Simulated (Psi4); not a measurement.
**Run report: SnH3OF, single-point calculation (part 1 of 2)**

SnH3OF, SMILES [OH][SnH2][F], computed with OMP2/def2-SVPD, RHF, core potentials def2 (Psi4 1.11).

The geometry comes from this level: PBE0-D4/def2-TZVP.

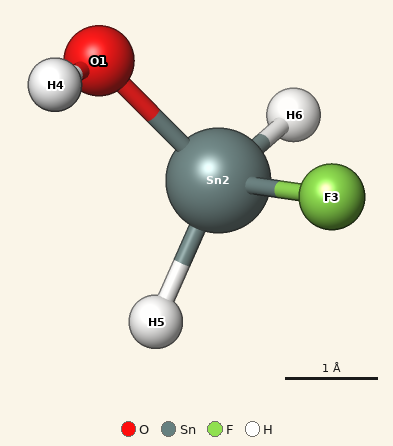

*The input geometry (ball-and-stick view, seen at a tilt; atoms are numbered from 1 in the order of the input). Sticks mark near contacts.*

Bond lengths as drawn: F–Sn 1.92 Å, H–O 0.96 Å, H–Sn 1.69 to 1.70 Å and O–Sn 1.95 Å.

Input file (input.inp)
```
memory 2200 mb

molecule {
  0 1
  O
  Sn 1 r2
  F 2 r3 1 a3
  H 1 r4 2 a4 3 d4
  H 2 r5 3 a5 1 d5
  H 2 r6 5 a6 3 d6

  r2 = 1.948363
  r3 = 1.921818
  a3 = 105.29803
  r4 = 0.960012
  a4 = 114.00826
  d4 = -61.06827
  r5 = 1.700645
  a5 = 104.31635
  d5 = -117.88762
  r6 = 1.691663
  a6 = 120.78172
  d6 = 120.89324
  symmetry c1
  no_reorient
  no_com
}

set puream true
set e_convergence 1e-09
set d_convergence 1e-08
set scf_type pk
set num_frozen_docc 6

energy('omp2/def2-SVPD')
print_variables()
```

Run on 1 thread of Intel Xeon (Granite Rapids), 32 GiB of memory available, shared host.

Command:
```bash
psi4 -n 1 input.inp input.out
```

Log
```
Psi4 1.11 release

   => Loading Basis Set <=

    Name: DEF2-SVPD
    Role: ORBITAL
    Keyword: BASIS

    !!!  WARNING: ECP capability is in beta. Please check occupations closely.  !!!

         ---------------------------------------------------------
                                   SCF
                              RHF Reference
                        1 Threads,   2098 MiB Core
         ---------------------------------------------------------

  ==> Geometry <==

    Molecular point group: c1
    Full point group: C1

    Geometry (in Angstrom), charge = 0, multiplicity = 1:

       Center              X                  Y                   Z               Mass
    ------------   -----------------  -----------------  -----------------  -----------------
         O           -0.004697766748     0.217649334392    -1.804114250209    15.994914619570
         SN          -0.004697766748     0.217649334392     0.144248749791   119.902201630000
         F           -0.004697766748    -1.636071909500     0.651300990757    18.998403162730
         H            0.762813291732    -0.206594270438    -2.194712738449     1.007825032230
         H            1.451765935173     0.826632335763     0.776741125280     1.007825032230
         H           -1.492565983256     0.873114807673     0.611514080425     1.007825032230

  Running in c1 symmetry.

  Rotational constants: A =      0.35940  B =      0.18687  C =      0.13243 [cm^-1]
  Rotational constants: A =  10774.39522  B =   5602.13583  C =   3970.25720 [MHz]
  Nuclear repulsion =  145.590411261386890

  Charge       = 0
  Multiplicity = 1
  Electrons    = 42
  Nalpha       = 21
  Nbeta        = 21

  ==> Algorithm <==

  SCF Algorithm Type is PK.
  DIIS enabled.
  MOM disabled.
  Fractional occupation disabled.
  Guess Type is SAD.
  Energy threshold   = 1.00e-09
  Density threshold  = 1.00e-08
  Integral threshold = 1.00e-12

  ==> Primary Basis <==

  Basis Set: DEF2-SVPD
    Blend: DEF2-SVPD
    Number of shells: 42
    Number of basis functions: 102
    Number of Cartesian functions: 109
    Spherical Harmonics?: true
    Max angular momentum: 2

  Core potential: DEF2-SVPD
    Number of shells: 4
    Number of ECP primitives: 18
    Number of ECP core electrons: 28
    Max angular momentum: 3

  ==> Integral Setup <==

  Using in-core PK algorithm.
   Calculation information:
      Number of atoms:                   6
      Number of AO shells:              42
      Number of primitives:             73
      Number of atomic orbitals:       109
      Number of basis functions:       102

      Integral cutoff                 1.00e-12
      Number of threads:                 1

  Performing in-core PK
  Using 27599262 doubles for integral storage.
  We computed 399099 shell quartets total.
  Whereas there are 408156 unique shell quartets.

  ==> DiskJK: Disk-Based J/K Matrices <==

    J tasked:                  Yes
    K tasked:                  Yes
    wK tasked:                  No
    Memory [MiB]:             1573
    Schwarz Cutoff:          1E-12

  Minimum eigenvalue in the overlap matrix is 6.3801980289E-04.
  Reciprocal condition number of the overlap matrix is 9.3689631631E-05.
    Using symmetric orthogonalization.

  ==> Pre-Iterations <==

  SCF Guess: Superposition of Atomic Densities via on-the-fly atomic UHF (no occupation information).

   -------------------------
    Irrep   Nso     Nmo
   -------------------------
     A        102     102
   -------------------------
    Total     102     102
   -------------------------

  ==> Iterations <==

                        Total Energy        Delta E     RMS |[F,P]|

   @RHF iter SAD:  -387.15912609475509   -3.87159e+02   0.00000e+00
   @RHF iter   1:  -389.13230783398575   -1.97318e+00   6.31393e-03 DIIS/ADIIS
   @RHF iter   2:  -389.22020920421159   -8.79014e-02   4.43784e-03 DIIS/ADIIS
   @RHF iter   3:  -389.29034069615693   -7.01315e-02   3.69447e-04 DIIS/ADIIS
   @RHF iter   4:  -389.29103214076025   -6.91445e-04   1.06572e-04 DIIS/ADIIS
   @RHF iter   5:  -389.29113395212107   -1.01811e-04   3.81286e-05 DIIS
   @RHF iter   6:  -389.29114580847482   -1.18564e-05   1.57124e-05 DIIS
   @RHF iter   7:  -389.29114856037381   -2.75190e-06   3.40139e-06 DIIS
   @RHF iter   8:  -389.29114876504127   -2.04667e-07   7.08829e-07 DIIS
   @RHF iter   9:  -389.29114877362497   -8.58370e-09   1.75664e-07 DIIS
   @RHF iter  10:  -389.29114877415668   -5.31713e-10   3.75490e-08 DIIS
   @RHF iter  11:  -389.29114877417896   -2.22826e-11   9.73239e-09 DIIS
  Energy and wave function converged.

  ==> Post-Iterations <==

    Orbital Energies [Eh]
    ---------------------

    Doubly Occupied:

       1A    -26.242031     2A    -20.561981     3A     -5.915131
       4A     -4.107001     5A     -4.105610     6A     -4.103804
       7A     -1.507421     8A     -1.396092     9A     -1.373502
      10A     -1.370615    11A     -1.368632    12A     -1.359546
      13A     -1.272259    14A     -0.726095    15A     -0.649562
      16A     -0.610379    17A     -0.607763    18A     -0.571065
      19A     -0.511934    20A     -0.509071    21A     -0.471733

    Virtual:

      22A      0.066723    23A      0.077542    24A      0.080155
      25A      0.101904    26A      0.140589    27A      0.149292
      28A      0.150551    29A      0.165164    30A      0.188575
      31A      0.204395    32A      0.226485    33A      0.239710
      34A      0.248766    35A      0.268382    36A      0.275792
      37A      0.300747    38A      0.319704    39A      0.328734
      40A      0.339900    41A      0.370348    42A      0.384545
      43A      0.397131    44A      0.417403    45A      0.431567
      46A      0.440709    47A      0.466828    48A      0.478132
      49A      0.515026    50A      0.551320    51A      0.557338
      52A      0.575928    53A      0.601976    54A      0.641984
      55A      0.657140    56A      0.721202    57A      0.739272
      58A      0.766947    59A      0.782972    60A      0.784816
      61A      0.827632    62A      0.852866    63A      0.891942
      64A      0.919017    65A      0.961856    66A      1.010590
      67A      1.020585    68A      1.040232    69A      1.137884
      70A      1.175747    71A      1.305496    72A      1.486601
      73A      1.620079    74A      1.730549    75A      1.782784
      76A      1.868286    77A      1.925666    78A      1.953663
      79A      1.970308    80A      1.999168    81A      2.041214
      82A      2.070065    83A      2.154550    84A      2.184087
      85A      2.232102    86A      2.298513    87A      2.362594
      88A      2.634826    89A      3.225541    90A      3.251345
      91A      3.407917    92A      3.411437    93A      3.770270
      94A      3.771875    95A      3.801270    96A      3.813638
      97A      3.831734    98A      4.275472    99A     16.278013
     100A     16.435320   101A     16.564193   102A     52.892755

    Final Occupation by Irrep:
              A
    DOCC [    21 ]
    NA   [    21 ]
    NB   [    21 ]

  @RHF Final Energy:  -389.29114877417896

   => Energetics <=

    Nuclear Repulsion Energy =            145.5904112613868904
    One-Electron Energy =                -911.0806649614269190
    Two-Electron Energy =                 376.1991049258610929
    Total Energy =                       -389.2911487741789642

Computation Completed

Properties will be evaluated at   0.000000,   0.000000,   0.000000 [a0]

Properties computed using the SCF density matrix

 Multipole Moments:

 ------------------------------------------------------------------------------------
     Multipole            Electronic (a.u.)      Nuclear  (a.u.)        Total (a.u.)
 ------------------------------------------------------------------------------------

 L = 1.  Multiply by 2.5417464519 to convert [e a0] to [Debye]
 Dipole X            :         -0.5579805            1.0181851            0.4602045
 Dipole Y            :         13.6068607          -12.6649715            0.9418893
 Dipole Z            :         11.9886005          -11.7242202            0.2643803
 Magnitude           :                                                    1.0811293

 ------------------------------------------------------------------------------------

	total time  =          2 seconds =       0.03 minutes
  Constructing Basis Sets for DFOCC...

   => Loading Basis Set <=

    Name: (DEF2-SVPD AUX)
    Role: JKFIT
    Keyword: DF_BASIS_SCF

   => Loading Basis Set <=

    Name: (DEF2-SVPD AUX)
    Role: RIFIT
    Keyword: DF_BASIS_CC

  Module DFOCC Options:
  ----------------------------------------------------------------------------
  ACTIVE                        => (empty)
  BASIS_RELATIVISTIC            => (empty)
  BENCH                         => (empty)
  CC_DIIS_MAX_VECS              => (empty)
  CC_DIIS_MIN_VECS              => (empty)
  CC_LAMBDA                     => (empty)
  CC_MAXITER                    => (empty)
  CC_TYPE                       => (empty)
  CHOLESKY                      => FALSE           !
  CHOLESKY_TOLERANCE            => (empty)
  CI_TYPE                       => (empty)
  COMPUT_S2                     => (empty)
  CUBEPROP_BASIS_FUNCTIONS      => (empty)
  CUBEPROP_FILEPATH             => (empty)
  CUBEPROP_ISOCONTOUR_THRESHOLD => (empty)
  CUBEPROP_ORBITALS             => (empty)
  CUBEPROP_TASKS                => (empty)
  CUBIC_BASIS_TOLERANCE         => (empty)
  CUBIC_BLOCK_MAX_POINTS        => (empty)
  CUBIC_GRID_OVERAGE            => (empty)
  CUBIC_GRID_SPACING            => (empty)
  CUTOFF                        => (empty)
  DDX                           => (empty)
  DEBUG                         => (empty)
  DERTYPE                       => (empty)
  DF_BASIS_CC                   => (empty)
  DIE_IF_NOT_CONVERGED          => (empty)
  DKH_ORDER                     => (empty)
  DOCC                          => (empty)
  DO_DIIS                       => (empty)
  DO_LEVEL_SHIFT                => (empty)
  DO_SCS                        => FALSE           !
  DO_SOS                        => FALSE           !
  E3_SCALE                      => (empty)
  EKT_IP                        => (empty)
  EXTERNAL_POTENTIAL_SYMMETRY   => (empty)
  E_CONVERGENCE                 => 1e-09           !
  FREEZE_CORE                   => (empty)
  FREEZE_CORE_POLICY            => (empty)
  FROZEN_DOCC                   => (empty)
  FROZEN_UOCC                   => (empty)
  HESS_TYPE                     => (empty)
  INTEGRAL_CUTOFF               => (empty)
  INTEGRAL_PACKAGE              => (empty)
  LEVEL_SHIFT                   => (empty)
  LINEQ_SOLVER                  => (empty)
  LITERAL_CFOUR                 => (empty)
  LS_THC_BASIS_TOLERANCE        => (empty)
  LS_THC_DF                     => (empty)
  LS_THC_PRUNING_SCHEME         => (empty)
  LS_THC_RADIAL_POINTS          => (empty)
  LS_THC_SPHERICAL_POINTS       => (empty)
  LS_THC_S_EPSILON              => (empty)
  LS_THC_WEIGHTS_TOLERANCE      => (empty)
  MAT_NUM_COLUMN_PRINT          => (empty)
  MAX_MOGRAD_CONVERGENCE        => (empty)
  MAX_RADIAL_MOMENT             => (empty)
  MBIS_D_CONVERGENCE            => (empty)
  MBIS_MAXITER                  => (empty)
  MBIS_PRUNING_SCHEME           => (empty)
  MBIS_RADIAL_POINTS            => (empty)
  MBIS_SPHERICAL_POINTS         => (empty)
```

The Psi4 run behind this (6 atoms in its input) needed 61 s on one thread of Intel Xeon 6975P-C (Granite Rapids). The machine was shared with other jobs.
